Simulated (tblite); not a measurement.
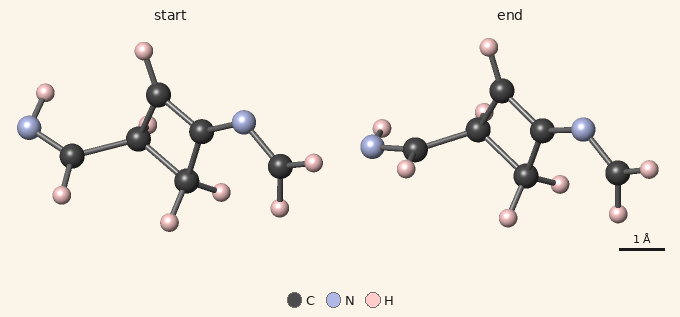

The structure of C6H8N2 before (left) and after (right) a relaxation, at one scale.

Style: ball-and-stick. Shown at a tilt.

Level of theory: tblite 0.8.0, GFN2-xTB geometry optimisation, gas phase. 

Q: Describe what moved and what it gained.

A: The energy falls by 9.26 kcal/mol in 103 geometry steps. An H atom moves most after the best rigid fit: 0.94 Å. By element the largest moves are H 0.94 Å, N 0.45 Å, C 0.22 Å. Some distances before and after: C–N 1.448 → 1.363 Å, C–C 1.547 → 1.497 Å, C–N 1.305 → 1.263 Å, C–N 1.290 → 1.252 Å. Bond angles that change, for instance: C–N–C 115.0° → 121.2°, C–C–N 123.4° → 128.4°, C–N–H 110.4° → 115.2°. Groups turn about C–C by about 40°.

The GFN2-xTB geometry optimisation behind this (16 atoms in its input) took 0.93 s on one thread of Arm Neoverse N1, with a peak memory of 0.18 GiB. The host was shared with other jobs, which can slow a run.
